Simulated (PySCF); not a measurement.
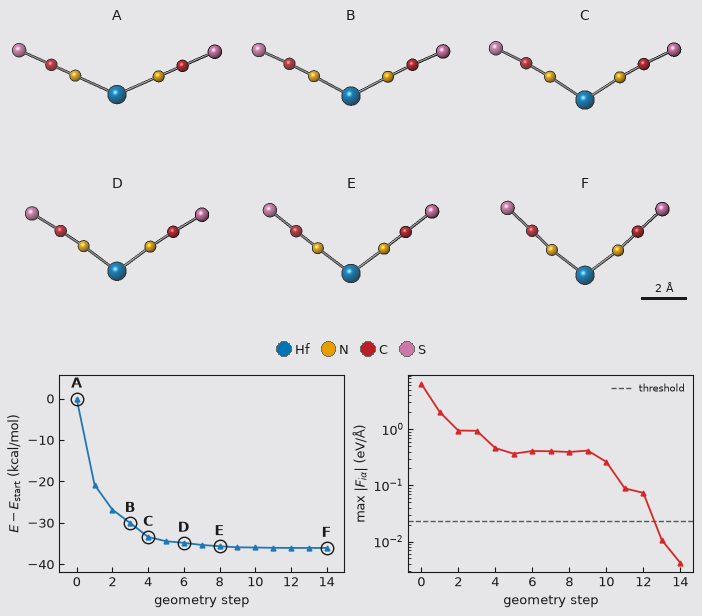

Frames of a relaxation of HfC₂N₂S₂ (charge +2), marked on the history of the run. The picture is a ball-and-stick view, seen face on.

The calculation used RKS PBE0, Hf def2-SVP with ECP60, N def2-SVP, C def2-SVP, S def2-SVP; non-relativistic Hamiltonian with scalar-relativistic core potentials; density fitting in PySCF 2.14.0.

Input
```
mol = gto.M(atom='''
Hf     0.00000     0.00000    -0.62006
N      1.90150    -0.00000     0.23094
C      2.98770    -0.00000     0.71704
S      4.45720    -0.00000     1.37464
N     -1.90150     0.00000     0.23094
C     -2.98770     0.00000     0.71704
S     -4.45720     0.00000     1.37464''',
    basis={'Hf': 'def2-SVP', 'N': 'def2-SVP', 'C': 'def2-SVP', 'S': 'def2-SVP'},
    ecp={'Hf': 'def2-SVP'},
    charge=2, spin=0)
mf = dft.RKS(mol, xc='PBE0')
mf.grids.atom_grid = (50, 194)  # f atoms: at least (60, 302), unpruned
mf = mf.density_fit()  # Hf def2-universal-JKFIT, N def2-universal-JKFIT, C def2-universal-JKFIT, S def2-universal-JKFIT
mf.conv_tol = 1e-08; mf.max_cycle = 55
mf.kernel(dm0)
# quasi-Newton relaxation in Cartesian coordinates to a largest gradient under 0.00045 Eh/bohr, steps kept in the point group
```

Command:
```bash
OMP_NUM_THREADS=2 python run.py
```

**Describe the path.**

After 14 geometry steps the energy has fallen by 36.0 kcal/mol. Largest force component: 6.5 eV/Å at the start, 0.0042 eV/Å at the end. The largest moves after the best rigid fit, 1.05 Å, are those of S4 and S7. By element the largest moves are S 1.05 Å, C 0.59 Å, Hf 0.58 Å, N 0.48 Å. Some distances before and after: Hf1–N2 2.083 → 1.895 Å, C3–S4 1.610 → 1.525 Å, N2–C3 1.190 → 1.249 Å. Among the angles between lasting bonds that change: N2–Hf1–N5 131.8° → 105.5°, Hf1–N5–C6 180.0° → 173.3°. The run took 54 s on 2 threads of Intel(R) Xeon(R) 6975P-C (Granite Rapids), on a shared host, peak memory 0.85 GiB. From step 0 to 3: S atoms move most (0.26 Å), energy −30.0 kcal/mol. From step 3 to 4: Hf1 moves most (0.17 Å), energy −3.36 kcal/mol. From step 4 to 6: S atoms move most (0.23 Å), energy −1.43 kcal/mol. From step 6 to 8: S atoms move most (0.23 Å), energy −0.82 kcal/mol. From step 8 to 14: S atoms move most (0.20 Å), energy −0.41 kcal/mol.

```
step  E − E(0), kcal/mol  largest force component, eV/Å
   0                0.00                         6.4561
   1              -20.80                         2.0181
   2              -26.79                         0.9464
   3              -30.02                         0.9368
   4              -33.38                         0.4626
   5              -34.41                         0.3660
   6              -34.81                         0.4091
   7              -35.31                         0.4052
   8              -35.63                         0.3931
   9              -35.89                         0.4161
  10              -35.93                         0.2625
  11              -36.01                         0.0885
  12              -36.03                         0.0737
  13              -36.04                         0.0106
  14              -36.04                         0.0042
```
